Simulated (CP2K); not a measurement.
# CH3AlF2 (SMILES [CH3][Al]([F])[F]): PBE/TZV2P-MOLOPT-PBE-GTH (core potential)

What is the energy change on altering one bond length of CH3AlF2 at PBE/TZV2P-MOLOPT-PBE-GTH (core potential)? 

The results are computed with CP2K 2026.2.

### Step 1. Starting point

CH3AlF2: 7 atoms, total charge 0, spin state singlet. SMILES: `[CH3][Al]([F])[F]`. The coordinates come from a PBE0-D4/def2-TZVP relaxation.

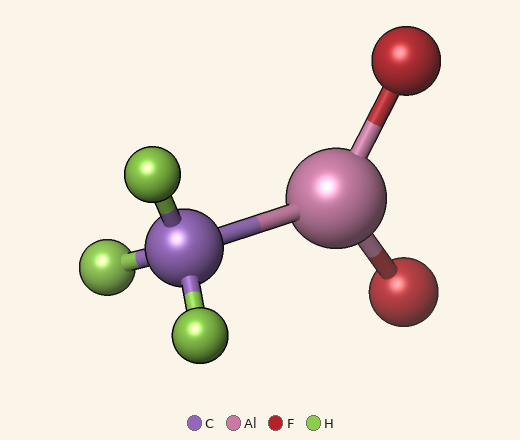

The structure, seen from a chosen angle (carbon purple, aluminium pink, fluorine red, hydrogen green).

### Step 2. A single-point energy at PBE/TZV2P-MOLOPT-PBE-GTH (core potential)

Input file molecule.xyz:

```xyz
7

C     -0.253600     0.825900    -0.238700
Al     0.293100    -0.956200     0.245500
F      1.513200    -1.219500     1.315500
F     -0.423400    -2.297600    -0.378600
H     -1.075800     0.816000    -0.956100
H     -0.573400     1.384500     0.645100
H      0.581100     1.378900    -0.678200
```

Input file molecule.inp:

```
&GLOBAL
    PROJECT molecule
    RUN_TYPE ENERGY
    PRINT_LEVEL MEDIUM
&END GLOBAL

&FORCE_EVAL
    METHOD QS
    &DFT
        BASIS_SET_FILE_NAME BASIS_MOLOPT_UZH
        POTENTIAL_FILE_NAME POTENTIAL_UZH
        # Quickstep
        &QS
            METHOD GPW
            EPS_DEFAULT 1.0E-10
        &END QS
        # plane-wave cutoff in Ry
        &MGRID
            CUTOFF 400
            REL_CUTOFF 50
            NGRIDS 4
        &END MGRID
        # no periodic images
        &POISSON
            PERIODIC NONE
            POISSON_SOLVER MULTIPOLE
        &END POISSON
        # SCF settings
        &SCF
            SCF_GUESS ATOMIC
            EPS_SCF 1.0E-06
            MAX_SCF 40
            &OT
                MINIMIZER DIIS
                PRECONDITIONER FULL_SINGLE_INVERSE
            &END OT
            &OUTER_SCF
                EPS_SCF 1.0E-06
                MAX_SCF 10
            &END OUTER_SCF
        &END SCF
        # functional
        &XC
            &XC_FUNCTIONAL PBE
            &END XC_FUNCTIONAL
        &END XC
        &PRINT
            &MOMENTS
                PERIODIC F
                REFERENCE COM
                MAX_MOMENT 1
            &END MOMENTS
            &MO_CUBES
                NLUMO 3
                NHOMO -1
                WRITE_CUBE F
            &END MO_CUBES
            &HIRSHFELD OFF
            &END HIRSHFELD
        &END PRINT
    &END DFT
    # atoms, cell and kinds
    &SUBSYS
        &CELL
            ABC 9.6 10.7 9.3
            PERIODIC NONE
        &END CELL
        &TOPOLOGY
            COORD_FILE_NAME molecule.xyz
            COORD_FILE_FORMAT XYZ
            &CENTER_COORDINATES
            &END CENTER_COORDINATES
        &END TOPOLOGY
        &KIND C
            BASIS_SET TZV2P-MOLOPT-PBE-GTH-q4
            POTENTIAL GTH-PBE-q4
        &END KIND
        &KIND Al
            BASIS_SET TZV2P-MOLOPT-PBE-GTH-q3
            POTENTIAL GTH-PBE-q3
        &END KIND
        &KIND F
            BASIS_SET TZV2P-MOLOPT-PBE-GTH-q7
            POTENTIAL GTH-PBE-q7
        &END KIND
        &KIND H
            BASIS_SET TZV2P-MOLOPT-PBE-GTH-q1
            POTENTIAL GTH-PBE-q1
        &END KIND
    &END SUBSYS
&END FORCE_EVAL
```

Command:

```console
$ OMP_NUM_THREADS=1 cp2k.psmp -i molecule.inp -o molecule.out
```

The log of the run:

```text
CP2K| version string:                                       CP2K version 2026.2
[...]
 GLOBAL| Method name                                                        CP2K
[...]
 GLOBAL| Run type                                                         ENERGY
[...]
 DFT| Spin restricted Kohn-Sham (RKS) calculation                            RKS
 DFT| Multiplicity                                                             1
[...]
 DFT| Charge                                                                   0
[...]
 FUNCTIONAL| PBE:
 QS| Method:                                                                 GPW
[...]
 QS| Density cutoff [a.u.]:                                                200.0
[...]
 QS| Relative density cutoff [a.u.]:                                        25.0
[...]
                             - Atoms:                                          7
[...]
                             - Spherical basis functions:                    158
[...]
 Number of electrons:                                                         24
[...]
     1 OT DIIS     0.80E-01    0.8     0.11020678       -56.2065652753 -5.62E+01
[...]
    34 OT DIIS     0.80E-01    0.8     0.00000087       -58.1620157325 -5.59E-10
  *** SCF run converged in    34 steps ***
[...]
  Overlap energy of the core charge distribution:               0.00000090442214
  Self energy of the core charge distribution:               -151.89895843811240
  Core Hamiltonian energy:                                     43.25328367928961
  Hartree energy:                                              63.49969850136885
  Exchange-correlation energy:                                -13.01604037943932
  Total energy:                                               -58.16201573247113
[...]
                     Mulliken Population Analysis
 #  Atom  Element  Kind  Atomic population                           Net charge
       1     C        1          4.136784                             -0.136784
       2     Al       2          1.874427                              1.125573
       3     F        3          7.493381                             -0.493381
       4     F        3          7.492092                             -0.492092
       5     H        4          0.996461                              0.003539
       6     H        4          1.003343                             -0.003343
       7     H        4          1.003512                             -0.003512
 # Total charge                             24.000000                 -0.000000
[...]
  Dipole moment [Debye]
    X= -0.6619657E+00 Y=  0.2130211E+01 Z= -0.5875932E+00  Total=      2.3067865
[...]
 HOMO - LUMO gap [eV] :    6.584773
 ENERGY| Total FORCE_EVAL ( QS ) energy [hartree]            -58.162015732471133
[...]
```

Wall time 31 s (1 thread of AMD EPYC 9B45 (Zen 5), shared host); peak memory 0.85 GiB.

### Step 3. The distorted shape at the same level

Input file gas.inp:

```
&GLOBAL
    PROJECT gas
    RUN_TYPE ENERGY
    PRINT_LEVEL MEDIUM
&END GLOBAL

&FORCE_EVAL
    METHOD QS
    &DFT
        BASIS_SET_FILE_NAME BASIS_MOLOPT_UZH
        POTENTIAL_FILE_NAME POTENTIAL_UZH
        &QS
            METHOD GPW
            EPS_DEFAULT 1.0E-10
        &END QS
        &MGRID
            CUTOFF 400
            REL_CUTOFF 50
            NGRIDS 4
        &END MGRID
        &POISSON
            PERIODIC NONE
            POISSON_SOLVER MULTIPOLE
        &END POISSON
        &SCF
            SCF_GUESS ATOMIC
            EPS_SCF 1.0E-06
            MAX_SCF 40
            &OT
                MINIMIZER CG
                PRECONDITIONER FULL_ALL
            &END OT
            &OUTER_SCF
                EPS_SCF 1.0E-06
                MAX_SCF 8
            &END OUTER_SCF
        &END SCF
        &XC
            &XC_FUNCTIONAL PBE
            &END XC_FUNCTIONAL
        &END XC
        &PRINT
            &MOMENTS
                PERIODIC F
                REFERENCE COM
                MAX_MOMENT 1
            &END MOMENTS
            &MO_CUBES
                NLUMO 5
                NHOMO -1
                WRITE_CUBE F
            &END MO_CUBES
            &HIRSHFELD OFF
            &END HIRSHFELD
        &END PRINT
    &END DFT
    &SUBSYS
        &CELL
            ABC 9.6 11.1 9.3
            PERIODIC NONE
        &END CELL
        &COORD
            C      0.002233     0.379033    -0.945720
            Al     0.548933    -1.403067    -0.461520
            F      1.769033    -1.666367     0.608480
            F     -0.167567    -2.744467    -1.085620
            H     -0.819967     0.369133    -1.663120
            H     -0.573400     1.384500     0.645100
            H      0.836933     0.932033    -1.385220
        &END COORD
        &TOPOLOGY
            &CENTER_COORDINATES
            &END CENTER_COORDINATES
        &END TOPOLOGY
        &KIND C
            BASIS_SET TZV2P-MOLOPT-PBE-GTH-q4
            POTENTIAL GTH-PBE-q4
        &END KIND
        &KIND Al
            BASIS_SET TZV2P-MOLOPT-PBE-GTH-q3
            POTENTIAL GTH-PBE-q3
        &END KIND
        &KIND F
            BASIS_SET TZV2P-MOLOPT-PBE-GTH-q7
            POTENTIAL GTH-PBE-q7
        &END KIND
        &KIND H
            BASIS_SET TZV2P-MOLOPT-PBE-GTH-q1
            POTENTIAL GTH-PBE-q1
        &END KIND
    &END SUBSYS
&END FORCE_EVAL
```

Command:

```console
$ OMP_NUM_THREADS=1 cp2k.psmp gas.inp > gas.out
```

The log of the run, cut to the lines that bear on the results:

```text
CP2K| version string:                                       CP2K version 2026.2
[...]
 GLOBAL| Method name                                                        CP2K
[...]
 GLOBAL| Run type                                                         ENERGY
[...]
 DFT| Spin restricted Kohn-Sham (RKS) calculation                            RKS
 DFT| Multiplicity                                                             1
[...]
 DFT| Charge                                                                   0
[...]
 FUNCTIONAL| PBE:
 QS| Method:                                                                 GPW
[...]
 QS| Density cutoff [a.u.]:                                                200.0
[...]
 QS| Relative density cutoff [a.u.]:                                        25.0
[...]
                             - Atoms:                                          7
[...]
                             - Spherical basis functions:                    158
[...]
 Number of electrons:                                                         24
[...]
     1 OT CG       0.15E+00    0.8     0.10559847       -56.0875540225 -5.61E+01
[...]
    28 OT CG       0.15E+00    0.8     0.00000069       -58.0426132105 -2.68E-10
  *** SCF run converged in    28 steps ***
[...]
  Overlap energy of the core charge distribution:               0.00000061058409
  Self energy of the core charge distribution:               -151.89895843811240
  Core Hamiltonian energy:                                     42.90037766439392
  Hartree energy:                                              63.80706289713407
  Exchange-correlation energy:                                -12.85109594447330
  Total energy:                                               -58.04261321047363
[...]
                     Mulliken Population Analysis
 #  Atom  Element  Kind  Atomic population                           Net charge
       1     C        1          4.207964                             -0.207964
       2     Al       2          1.890121                              1.109879
       3     F        3          7.492185                             -0.492185
       4     F        3          7.490564                             -0.490564
[...]
  Dipole moment [Debye]
    X= -0.4856730E+00 Y=  0.1786126E+01 Z= -0.1086074E+01  Total=      2.1460855
[...]
 HOMO - LUMO gap [eV] :    4.001584
 ENERGY| Total FORCE_EVAL ( QS ) energy [hartree]            -58.042613210473633
[...]
```

Wall time 41 s (1 thread of AMD EPYC 9B45 (Zen 5), shared host); peak memory 0.85 GiB.

### Step 4. What came out

At PBE/TZV2P-MOLOPT-PBE-GTH (core potential):

| quantity | value |
| --- | --- |
| first shape: total energy | -58.16202 Eh |
| first shape: dipole moment | 2.31 D |
| first shape: HOMO energy | -7.91 eV |
| first shape: LUMO energy | -1.33 eV |
| first shape: HOMO–LUMO gap | 6.58 eV |
| distorted shape: total energy | -58.04261 Eh |
| distorted shape: dipole moment | 2.15 D |
| distorted shape: HOMO energy | -7.55 eV |
| distorted shape: LUMO energy | -3.55 eV |
| distorted shape: HOMO–LUMO gap | 4.00 eV |
| energy change with the C1–H6 bond stretched from 1.093 to 1.968 Å | 3.249 eV |

What this shows: With the C1–H6 bond stretched from 1.093 to 1.968 Å the energy rises by 3.25 eV (75 kcal/mol). The first shape isn't relaxed at this level, so the change isn't measured from a minimum.
